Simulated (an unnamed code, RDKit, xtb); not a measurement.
**C5H7ClF+: ranking a sample of isomers**

Which of a sample of isomers of C5H7ClF+ (charge +1) is the most stable in the gas at 298.15 K, and what are its properties? The sample is small against all isomers, and the most stable one of this formula need not be in it.

The funnel: GFN2-xTB relaxations, single points with a density functional, relaxations at PBE-D3(BJ)/def2-SVP, harmonic vibrations (at GFN2-xTB), and a last energy at a higher level. All values are calculated.

1 further run of the same task is left out (set aside as unsound or not needed).

**1. Candidates**

Isomers were taken from a list of plausible structures; this is a sample, not all of them. That gives 5 candidates.

| label | SMILES | spin |
| --- | --- | --- |
| c040 | C=C([CH+]CCl)CF | singlet |
| c043 | C/C=C\[C+](Cl)CF | singlet |
| c293 | C[CH+]/C=C(\Cl)CF | singlet |
| c700 | C=C(Cl)[C+](C)CF | singlet |
| c939 | C[CH+]/C=C\[C@H](F)Cl | singlet |

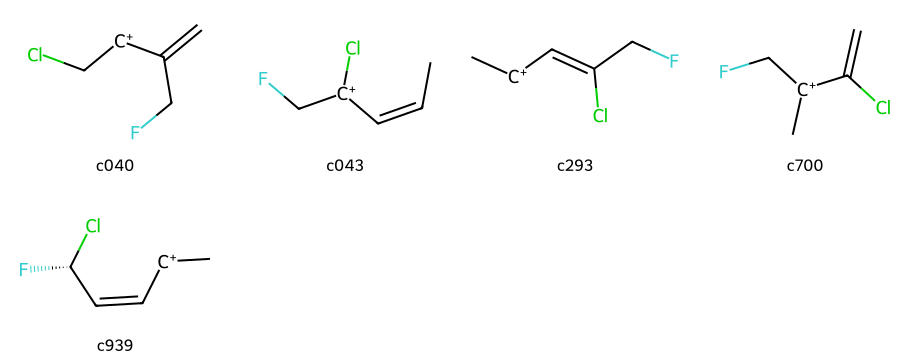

Structural formulas of the candidates.

Candidates are built by distance geometry, with a force field where one applies, in up to four conformers (letters a to d).

**2. Search with GFN2-xTB**

All 14 starts are relaxed the same way. One of them, c043b (taken from a list of plausible isomers, embedded by distance geometry and MMFF94), in full:

start.xyz reads:

```xyz
14
c043b
C      1.437831     0.586075     2.243407
C      0.023267     0.106933     2.343045
C     -0.990921     0.439612     1.461958
C     -0.934121     1.408915     0.436872
C     -1.698908     1.167385    -0.853164
Cl    -0.373852     3.022335     0.696897
F     -3.024539     0.917499    -0.588680
H      1.677363     1.152560     1.371773
H      2.050768    -0.261932     2.421264
H      1.576162     1.242779     3.142048
H     -0.249556    -0.606685     3.116560
H     -1.954167    -0.076568     1.617864
H     -1.670432     2.009294    -1.513442
H     -1.328725     0.292427    -1.380474
```

Launch:

```bash
xtb start.xyz --gfn 2 --opt --chrg 1
```

Output, cut to the lines that bear on the results:

```text
* xtb version 6.7.1
[...]
          :  # basis functions                  41          :
[...]
          :  # electrons                        40          :
[...]
          :  Hamiltonian                  GFN2-xTB          :
[...]
          :  net charge                          1          :
          :  unpaired electrons                  0          :
[...]
   *** convergence criteria satisfied after 15 iterations ***
[...]
   *** GEOMETRY OPTIMIZATION CONVERGED AFTER 33 ITERATIONS ***
[...]
   *** convergence criteria satisfied after 3 iterations ***
[...]
         ::                     SUMMARY                     ::
         :::::::::::::::::::::::::::::::::::::::::::::::::::::
         :: total energy             -23.052838503681 Eh    ::
         :: gradient norm              0.000971900783 Eh/a0 ::
         :: HOMO-LUMO gap              2.134342198214 eV    ::
         ::.................................................::
         :: SCC energy               -23.296410188823 Eh    ::
         :: -> isotropic ES            0.109117930263 Eh    ::
         :: -> anisotropic ES         -0.016820880764 Eh    ::
         :: -> anisotropic XC          0.003703836942 Eh    ::
         :: -> dispersion             -0.008274485031 Eh    ::
         :: repulsion energy           0.243571685142 Eh    ::
         :: add. restraining           0.000000000000 Eh    ::
         :: total charge               1.000000000000 e     ::
         :::::::::::::::::::::::::::::::::::::::::::::::::::::
[...]
        20        2.0000           -0.6151401             -16.7388 (HOMO)
        21                         -0.5367045             -14.6045 (LUMO)
[...]
     #   Z          covCN         q      C6AA      α(0)
     1   6          3.753    -0.138    23.214     6.871
     2   6          2.888     0.061    26.620     8.459
     3   6          2.922    -0.031    28.777     8.797
     4   6          2.855     0.141    24.924     8.183
     5   6          3.659     0.086    19.416     6.323
     6  17          0.971     0.077    96.930    15.062
     7   9          0.785    -0.191    11.143     3.943
     8   1          0.925     0.111     1.686     2.031
     9   1          0.924     0.137     1.481     1.903
    10   1          0.923     0.168     1.277     1.767
    11   1          0.925     0.131     1.528     1.933
    12   1          0.925     0.150     1.390     1.844
    13   1          0.923     0.148     1.403     1.852
    14   1          0.923     0.149     1.399     1.850
[...]
     #   Z sym  total        # sym  WBO       # sym  WBO       # sym  WBO
 ---------------------------------------------------------------------------
     1   6      3.981 --     2      1.178     8      0.954     9      0.924
                            10      0.847
     2   6      3.904 --     3      1.479     1      1.178    11      0.953
     3   6      3.974 --     2      1.479     4      1.419    12      0.927
     4   6      3.914 --     3      1.419     6      1.216     5      1.060
     5   6      3.910 --     4      1.060     7      0.976    14      0.903
                            13      0.901
     6  17      1.494 --     4      1.216
     7   9      1.064 --     5      0.976
     8   1      0.988 --     1      0.954
     9   1      0.979 --     1      0.924
    10   1      0.967 --     1      0.847
    11   1      0.983 --     2      0.953
[...]
molecular dipole:
                 x           y           z       tot (Debye)
 q only:       -0.107       2.021       2.211
   full:        0.199       2.514       2.032       8.233
molecular quadrupole (traceless):
[...]
          | TOTAL ENERGY              -23.052838503681 Eh   |
          | GRADIENT NORM               0.000971900783 Eh/α |
          | HOMO-LUMO GAP               2.134342198214 eV   |
           -------------------------------------------------
[...]
```

**3. Distinct minima at GFN2-xTB**

14 of the 14 relaxations converged; 2 ended on a minimum already found. 12 distinct structures remain:

| label | start | SMILES after | spin | energy (kcal/mol) | note |
| --- | --- | --- | --- | --- | --- |
| c293a | drawn | C[CH+]/C=C(\Cl)CF | singlet | 0.0 |  |
| c043b | drawn | C/C=C\[C+](Cl)CF | singlet | 2.4 |  |
| c293b | drawn | C[CH+]/C=C(\Cl)CF | singlet | 3.1 |  |
| c043a | drawn | C/C=C\[C+](Cl)CF | singlet | 4.0 |  |
| c700a | drawn | C=C(Cl)[C+](C)CF | singlet | 10.9 |  |
| c939c | drawn | C[CH+]/C=C\[C@H](F)Cl | singlet | 13.0 |  |
| c939b | drawn | C[CH+]/C=C\[C@H](F)Cl | singlet | 15.2 |  |
| c040a | drawn | [CH2][C]([CH2][F])[CH]1[CH2][Cl]1 ‡ | singlet | 18.5 | bonds changed |
| c939d | drawn | C[CH+]/C=C\[C@H](F)Cl | singlet | 18.6 |  |
| c040b | drawn | C=C([CH+]CCl)CF | singlet | 23.7 |  |
| c040c | drawn | C=C([CH+]CCl)CF | singlet | 27.1 |  |
| c040d | drawn | C=C([CH+]CCl)CF | singlet | 29.3 |  |

‡ marks the bonded skeleton alone, with all bonds drawn single: no Lewis structure was assigned that passes a check against the bond lengths.

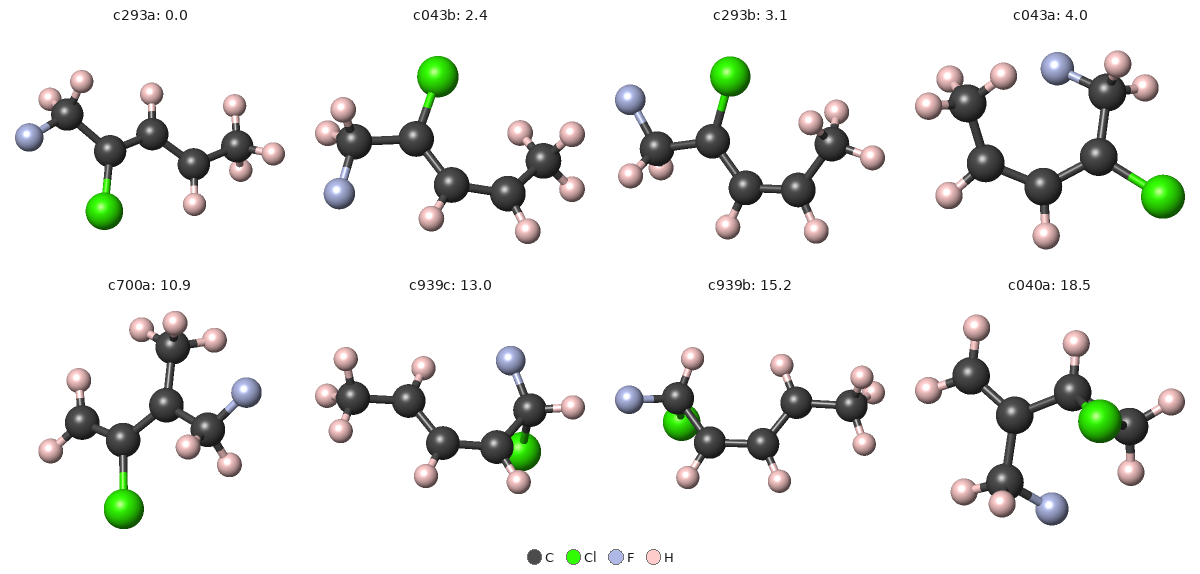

The 8 lowest minima that did not fall apart, with their GFN2-xTB energies in kcal/mol.

**4. Single points on the low minima**

A choice of the minima (the low ones first, few conformers of a pattern, up to a cap) and the lowest that fell apart get a single point at r2SCAN-D4/def2-SVP on the tight-binding geometry, and one at HF/STO-3G for comparison. The lowest singlets are also tried as triplets at the same geometry (label ending in t). Within 30 kcal/mol but not screened, among others: c939d, c040d. The first, c293a:

input.yaml reads:

```yaml
crystal:
  periodic: [false, false, false]
  atoms:
    - symbol: C
      position_ang: [-0.164737, -2.669572, 3.140188]
    - symbol: C
      position_ang: [-0.390085, -1.380750, 2.519048]
    - symbol: C
      position_ang: [-0.839704, -1.209643, 1.234453]
    - symbol: C
      position_ang: [-1.067871, 0.028605, 0.628465]
    - symbol: C
      position_ang: [-1.567001, 0.078843, -0.775764]
    - symbol: Cl
      position_ang: [-0.814559, 1.487136, 1.390052]
    - symbol: F
      position_ang: [-1.757905, 1.346087, -1.198457]
    - symbol: H
      position_ang: [-0.363381, -3.510219, 2.481056]
    - symbol: H
      position_ang: [-0.777473, -2.749427, 4.045515]
    - symbol: H
      position_ang: [0.859649, -2.721726, 3.524475]
    - symbol: H
      position_ang: [-0.188100, -0.502236, 3.121627]
    - symbol: H
      position_ang: [-1.039508, -2.088119, 0.633200]
    - symbol: H
      position_ang: [-0.846925, -0.397099, -1.460624]
    - symbol: H
      position_ang: [-2.527112, -0.453163, -0.867927]
basis:
  gaussian: {orbitals: def2-SVP}
hamiltonian: {xc: {name: r2SCAN}, dispersion: d4}
scf: {lower_state_search: "off"}
total_charge: 1
```

Launch:

```bash
dft run input.yaml --threads 4 --pin off --max-ram 7830MiB --events-out events.jsonl --progress --plain --runs-dir runs
```

Output, cut to the lines that bear on the results:

```text
Warning: RAYON_NUM_THREADS=4 ignored (pool sized by the plan → 4); use --threads N
Functional definition: r2SCAN
  name "r2SCAN"
[...]
1539 factors; their error is unknown
[...]
mean field -20514.86228686 eV, -753.9072835690 hartree, gradient 3.1e-6 eV, S^2 0.000000; 0 other end points of the search recorded, 0 dependent functions left out
reference -20514.86229592 eV, -753.9072839018 hartree; 31, 31 occupied and 106, 106 virtual orbitals, 1539 factors
Total energy: -20514.93678675 eV, -753.9100213896 hartree
Checks for a lower state left out: stability, starts, cluster_reference, orbital_swaps, neighbouring_geometries, increment
```

Run time: 2.1 s. Hardware: 4 threads of Arm Neoverse V1, shared host; peak memory 0.18 GiB.

Relative energies in kcal/mol, each column from its lowest structure that stays in one piece:

| label | SMILES | spin | GFN2-xTB | HF/STO-3G | r2SCAN-D4/def2-SVP |
| --- | --- | --- | --- | --- | --- |
| c293a | C[CH+]/C=C(\Cl)CF | singlet | 0.0 | 0.0 | 0.0 |
| c043b | C/C=C\[C+](Cl)CF | singlet | 2.4 | 3.4 | 1.8 |
| c293b | C[CH+]/C=C(\Cl)CF | singlet | 3.1 | 4.6 | 4.5 |
| c043a | C/C=C\[C+](Cl)CF | singlet | 4.0 | 8.3 | 4.8 |
| c939c | C[CH+]/C=C\[C@H](F)Cl | singlet | 13.0 | 2.8 | 7.2 |
| c700a | C=C(Cl)[C+](C)CF | singlet | 10.9 | 6.9 | 9.0 |
| c939b | C[CH+]/C=C\[C@H](F)Cl | singlet | 15.2 | 6.8 | 10.8 |
| c040b | C=C([CH+]CCl)CF | singlet | 23.7 | 15.7 | 22.7 |
| c040c | C=C([CH+]CCl)CF | singlet | 27.1 | 14.7 | 23.6 |
| c040a | [CH2][C]([CH2][F])[CH]1[CH2][Cl]1 ‡ | singlet | 18.5 | 22.8 | 24.5 |
| c293at | C[CH+]/C=C(\Cl)CF | triplet | – | – | 56.2 |

‡ marks the bonded skeleton alone, with all bonds drawn single: no Lewis structure was assigned that passes a check against the bond lengths.

**5. Refinement at PBE-D3(BJ)/def2-SVP**

4 candidates are relaxed at PBE-D3(BJ)/def2-SVP (chosen among the lowest in one piece, one conformer a pattern). The first, c293a:

input.yaml reads:

```yaml
basis:
  gaussian: {orbitals: def2-SVP}
crystal:
  periodic: [false, false, false]
  atoms:
    - {symbol: C, position_ang: [-0.164737, -2.669572, 3.140188]}
    - {symbol: C, position_ang: [-0.390085, -1.380750, 2.519048]}
    - {symbol: C, position_ang: [-0.839704, -1.209643, 1.234453]}
    - {symbol: C, position_ang: [-1.067871, 0.028605, 0.628465]}
    - {symbol: C, position_ang: [-1.567001, 0.078843, -0.775764]}
    - {symbol: Cl, position_ang: [-0.814559, 1.487136, 1.390052]}
    - {symbol: F, position_ang: [-1.757905, 1.346087, -1.198457]}
    - {symbol: H, position_ang: [-0.363381, -3.510219, 2.481056]}
    - {symbol: H, position_ang: [-0.777473, -2.749427, 4.045515]}
    - {symbol: H, position_ang: [0.859649, -2.721726, 3.524475]}
    - {symbol: H, position_ang: [-0.188100, -0.502236, 3.121627]}
    - {symbol: H, position_ang: [-1.039508, -2.088119, 0.633200]}
    - {symbol: H, position_ang: [-0.846925, -0.397099, -1.460624]}
    - {symbol: H, position_ang: [-2.527112, -0.453163, -0.867927]}
total_charge: 1
hamiltonian: {xc: pbe, dispersion: d3bj}
scf: {lower_state_search: off}
relax: {f_tol: 0.006}
```

Launch:

```bash
dft run input.yaml --threads 4 --pin off --max-ram 7830MiB --events-out events.jsonl --progress --plain --runs-dir runs
```

Output, cut to the lines that bear on the results:

```text
Warning: RAYON_NUM_THREADS=4 ignored (pool sized by the plan → 4); use --threads N
[...]
Functional definition: PBE
  name "PBE"
[...]
1539 factors; their error is unknown
[...]
mean field -20505.39492848 eV, -753.5593645659 hartree, gradient 4.9e-6 eV, S^2 0.000000; 0 other end points of the search recorded, 0 dependent functions left out
[...]
reference -20505.39496568 eV, -753.5593659326 hartree; 31, 31 occupied and 106, 106 virtual orbitals, 1539 factors
relax step   1: F+E_penalty+E_count = -20505.72427115 eV  Δ(F+E_penalty+E_count) = +0.000e0 eV  max|allowed force component| = 1.010e0 eV/Å  Δτ_max = 0.0000 Å  (21 SCF iters, accepted)
[...]
relax step   6: F+E_penalty+E_count = -20505.82600023 eV  Δ(F+E_penalty+E_count) = -3.594e-5 eV  max|allowed force component| = 6.083e-3 eV/Å  Δτ_max = 0.0019 Å  (14 SCF iters, accepted)
[...]
Atom 5 at    -0.828053     1.500254     1.405487 Å, force    -0.000413    -0.000381    -0.000949 eV/Å
Atom 6 at    -1.748469     1.390749    -1.234004 Å, force     0.000543     0.001321    -0.000011 eV/Å
Atom 7 at    -0.364422    -3.564080     2.514207 Å, force     0.000183    -0.000357    -0.000141 eV/Å
Atom 8 at    -0.756200    -2.747904     4.095212 Å, force     0.000601    -0.000420     0.000335 eV/Å
Atom 9 at     0.892680    -2.722940     3.530770 Å, force     0.001194     0.000572    -0.000472 eV/Å
Atom 10 at    -0.202377    -0.486435     3.115489 Å, force    -0.000733     0.000243     0.000581 eV/Å
Atom 11 at    -1.056791    -2.101706     0.588677 Å, force    -0.000318    -0.000900    -0.000109 eV/Å
Atom 12 at    -0.835703    -0.420076    -1.443469 Å, force     0.000247    -0.000538    -0.000467 eV/Å
Atom 13 at    -2.526555    -0.456068    -0.859357 Å, force    -0.000511     0.000524     0.000488 eV/Å
Dipole moment:     0.181617    -0.963177     0.475488 e Å
Checks for a lower state left out: stability, starts, cluster_reference, orbital_swaps, neighbouring_geometries, increment
```

Run time: 9.6 s. Hardware: 4 threads of Arm Neoverse V1, shared host; peak memory 0.18 GiB.

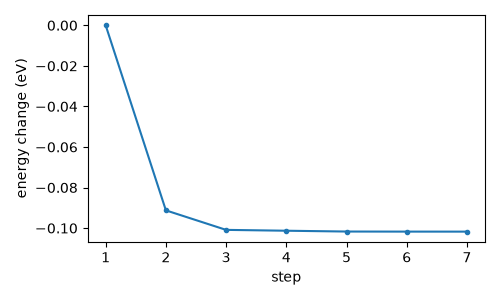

Energy along the run, all evaluated steps.

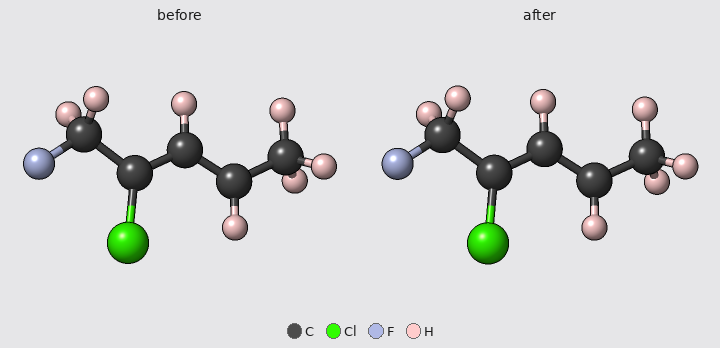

Before and after, at one scale.

After the run. Bond lengths: C1–C2 1.463 Å, C2–C3 1.385 Å, C3–C4 1.412 Å, C4–C5 1.499 Å, C4–Cl6 1.680 Å, C5–F7 1.349 Å, C1–H8 1.105 Å, C1–H9 1.117 Å, C1–H10 1.117 Å, C2–H11 1.106 Å, C3–H12 1.104 Å, C5–H13 1.121 Å, C5–H14 1.121 Å. Some angles: C1–C2–C3 125.2°, C2–C3–C4 124.4°, C3–C4–C5 120.4°, C3–C4–Cl6 123.3°, C5–C4–Cl6 116.2°, C4–C5–F7 113.7°, C1–C2–H11 117.3°, C3–C2–H11 117.5°, C2–C1–H8 114.7°, C2–C1–H9 109.2°.

**6. The relaxed candidates**

| label | spin | r2SCAN-D4/def2-SVP (kcal/mol) | PBE-D3(BJ)/def2-SVP, relaxed (kcal/mol) | time |
| --- | --- | --- | --- | --- |
| c293a | singlet | 0.0 | 0.0 | 9.6 s |
| c043b | singlet | 1.8 | 1.2 | 32 s |
| c939c | singlet | 7.2 | 6.8 | 15 s |
| c700a | singlet | 9.0 | 9.5 | 9.9 s |

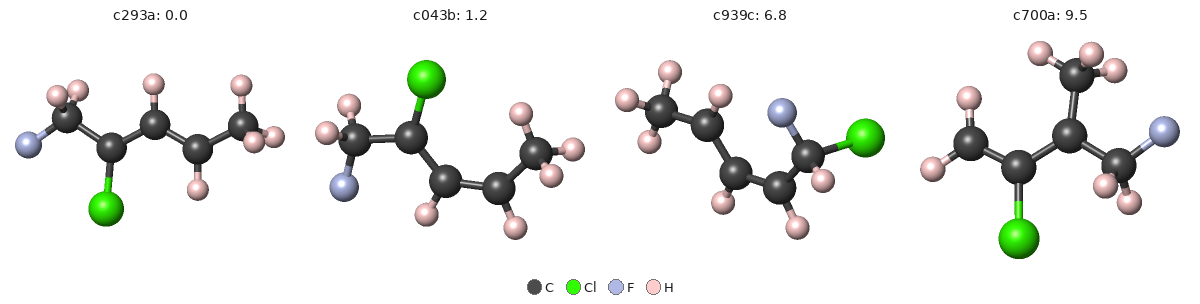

The relaxed structures, with energies at PBE-D3(BJ)/def2-SVP in kcal/mol.

**7. Are they minima? Harmonic frequencies**

The lowest few in one piece go on as finalists. In this search the thermal terms come from GFN2-xTB at its own nearest minimum. The first, c293a:

start.xyz reads:

```xyz
14
c293a
C     -0.157880    -2.687694     3.154116
C     -0.398355    -1.394123     2.513799
C     -0.851709    -1.217383     1.216843
C     -1.079718     0.039334     0.615561
C     -1.571161     0.126789    -0.798023
Cl    -0.828053     1.500254     1.405487
F     -1.748469     1.390749    -1.234004
H     -0.364422    -3.564080     2.514207
H     -0.756200    -2.747904     4.095212
H      0.892680    -2.722940     3.530770
H     -0.202377    -0.486435     3.115489
H     -1.056791    -2.101706     0.588677
H     -0.835703    -0.420076    -1.443469
H     -2.526555    -0.456068    -0.859357
```

Launch:

```bash
xtb start.xyz --gfn 2 --ohess tight --chrg 1
```

Output, cut to the lines that bear on the results:

```text
* xtb version 6.7.1
[...]
          :  # basis functions                  41          :
[...]
          :  # electrons                        40          :
[...]
          :  Hamiltonian                  GFN2-xTB          :
[...]
          :  net charge                          1          :
          :  unpaired electrons                  0          :
[...]
   *** convergence criteria satisfied after 14 iterations ***
[...]
   *** GEOMETRY OPTIMIZATION CONVERGED AFTER 6 ITERATIONS ***
[...]
   *** convergence criteria satisfied after 3 iterations ***
[...]
         ::                     SUMMARY                     ::
         :::::::::::::::::::::::::::::::::::::::::::::::::::::
         :: total energy             -23.056644975632 Eh    ::
         :: gradient norm              0.000280340496 Eh/a0 ::
         :: HOMO-LUMO gap              2.278506355772 eV    ::
         ::.................................................::
         :: SCC energy               -23.301629768468 Eh    ::
         :: -> isotropic ES            0.109687089919 Eh    ::
         :: -> anisotropic ES         -0.017284746383 Eh    ::
         :: -> anisotropic XC          0.001665700587 Eh    ::
         :: -> dispersion             -0.007863789559 Eh    ::
         :: repulsion energy           0.244984792835 Eh    ::
         :: add. restraining           0.000000000000 Eh    ::
         :: total charge               1.000000000000 e     ::
         :::::::::::::::::::::::::::::::::::::::::::::::::::::
[...]
        20        2.0000           -0.6161025             -16.7650 (HOMO)
        21                         -0.5323688             -14.4865 (LUMO)
[...]
molecular dipole:
                 x           y           z       tot (Debye)
 q only:       -1.343      -2.600       3.051
   full:       -1.300      -2.097       3.198      10.267
molecular quadrupole (traceless):
[...]
          | TOTAL ENERGY              -23.056644975666 Eh   |
          | TOTAL ENTHALPY            -22.944238896960 Eh   |
          | TOTAL FREE ENERGY         -22.987192547145 Eh   |
          | GRADIENT NORM               0.000281077211 Eh/α |
[...]
```

Hardware: 4 threads of Arm Neoverse V1, shared host.

**8. Zero-point energy and free-energy terms**

As xtb prints them, at 298.15 K, with its own treatment of low modes:

| label | SMILES | spin | lowest mode (cm⁻¹) | zero-point (kcal/mol) | G − E (kcal/mol) |
| --- | --- | --- | --- | --- | --- |
| c293a | C[CH+]/C=C(\Cl)CF | singlet | 71 | 64.7 | 43.6 |
| c043b | C/C=C\[C+](Cl)CF | singlet | 67i | 64.7 | 44.2 |
| c939c | C[CH+]/C=C\[C@H](F)Cl | singlet | 65 | 64.7 | 43.7 |
| c700a | C=C(Cl)[C+](C)CF | singlet | 37 | 63.7 | 42.9 |

c043b keeps an imaginary mode, so the thermal terms were not taken at a true minimum.

**9. Last filter: a higher level**

Each finalist gets a single point at CCSD(T)/def2-SVP + MP2/def2-TZVPP - MP2/def2-SVP.

c293a, CCSD(T)/def2-SVP:

input.yaml reads:

```yaml
crystal:
  periodic: [false, false, false]
  atoms:
    - symbol: C
      position_ang: [-0.157880, -2.687694, 3.154116]
    - symbol: C
      position_ang: [-0.398355, -1.394123, 2.513799]
    - symbol: C
      position_ang: [-0.851709, -1.217383, 1.216843]
    - symbol: C
      position_ang: [-1.079718, 0.039334, 0.615561]
    - symbol: C
      position_ang: [-1.571161, 0.126789, -0.798023]
    - symbol: Cl
      position_ang: [-0.828053, 1.500254, 1.405487]
    - symbol: F
      position_ang: [-1.748469, 1.390749, -1.234004]
    - symbol: H
      position_ang: [-0.364422, -3.564080, 2.514207]
    - symbol: H
      position_ang: [-0.756200, -2.747904, 4.095212]
    - symbol: H
      position_ang: [0.892680, -2.722940, 3.530770]
    - symbol: H
      position_ang: [-0.202377, -0.486435, 3.115489]
    - symbol: H
      position_ang: [-1.056791, -2.101706, 0.588677]
    - symbol: H
      position_ang: [-0.835703, -0.420076, -1.443469]
    - symbol: H
      position_ang: [-2.526555, -0.456068, -0.859357]
basis:
  gaussian:
    orbitals: def2-SVP
correlation:
  method: ccsd_t
  frozen_orbitals: {C: 1, H: 0, F: 1, Cl: 5}
total_charge: 1
```

Launch:

```bash
dft run input.yaml --threads 4 --pin off --max-ram 7830MiB --events-out events.jsonl --progress --plain --runs-dir runs
```

Output, cut to the lines that bear on the results:

```text
Warning: RAYON_NUM_THREADS=4 ignored (pool sized by the plan → 4); use --threads N
Functional definition: HF
  name "HF"
[...]
1389 factors; integrals over basis functions are off by at most 1.1e-3 eV
[...]
mean field -20454.17726157 eV, -751.6771500234 hartree, gradient 1.7e-6 eV, S^2 0.000000; 0 other end points of the search recorded, 0 dependent functions left out
11 core orbitals not correlated: weight in the atoms' cores, before any rotation towards them, 1.000 or more for the frozen orbitals, at most 0.000 for the correlated occupied ones
reference -20454.17726157 eV, -751.6771500234 hartree; 20, 20 occupied and 106, 106 virtual orbitals, 1389 factors
second order -26.52266813 eV of doubles, -0.00000000 eV of singles
cycle   1  -27.33863491 eV  change   -8.2e-1 eV  update   1.3e-1
[...]
cycle  12  -28.22447579 eV  change   -7.2e-6 eV  update   1.9e-5
perturbative correction -0.95622961 eV, -0.0351407900 hartree
Total energy: -20483.35796697 eV, -752.7495211674 hartree
```

Wall time 31 s (4 threads of Arm Neoverse V1, shared host); peak memory 1.1 GiB.

(Continued in part 2 of 2.)
